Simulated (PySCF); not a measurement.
The calculation's input:

```
mol = gto.M(atom='''
Tl    -0.82983     0.00000    -1.05101
O      1.20706    -0.00000     3.48256
O     -0.07308    -0.00000     1.50163
C      0.20362    -0.00000     2.65570
O     -0.31605    -0.00000     3.84802''',
    basis={'Tl': 'def2-SVP', 'O': 'def2-SVP', 'C': 'def2-SVP'},
    ecp={'Tl': 'def2-SVP'},
    charge=1, spin=0)
mf = dft.RKS(mol, xc='PBE0')
mf.grids.atom_grid = (75, 302)  # f atoms: at least (60, 302), unpruned
mf = mf.density_fit()  # Tl def2-universal-JKFIT, O def2-universal-JKFIT, C def2-universal-JKFIT
mf.conv_tol = 1e-09; mf.max_cycle = 55
mf.kernel(dm0)
```

Command:

```sh
OMP_NUM_THREADS=2 python run.py
```

Core potentials replace the inner electrons of Tl.

The calculation used PySCF 2.14.0, RKS PBE0, Tl def2-SVP with ECP60, O def2-SVP, C def2-SVP; non-relativistic Hamiltonian with scalar-relativistic core potentials where named; density fitting.

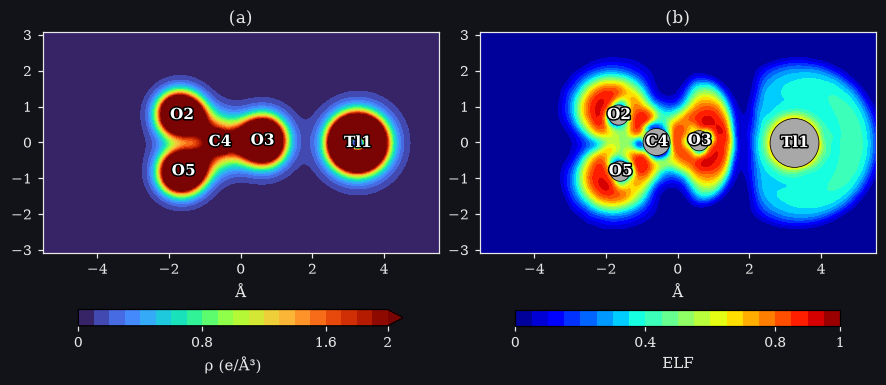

Tl···CO₃ (charge +1). (a) electron density; (b) ELF on the molecular plane. Grey discs cover the atomic cores in the ELF map.

Question: What does the map show?

Answer: The section cuts through Tl, O and C sites. Tl1···O3 (2.66 Å): the density falls to about 0.17 e/Å³ on the way; the ELF dips to about 0.05 between them. C–O (1.19 Å): ρ is about 3.4 e/Å³ halfway; the ELF peaks at about 0.85 between the atoms: a multiple bond. Tl–O (2.66 Å): ρ is about 0.19 e/Å³ halfway, with its minimum of 0.17 e/Å³ about 1.5 Å from Tl; the ELF is about 0.10 at the midpoint. C–O (1.30 Å): the density is about 2.7 e/Å³ at the midpoint; the ELF peaks at about 0.85 between the atoms; a polar covalent bond. The ELF also peaks beside O5, O3 and O2, away from the bonds: lone-pair regions.
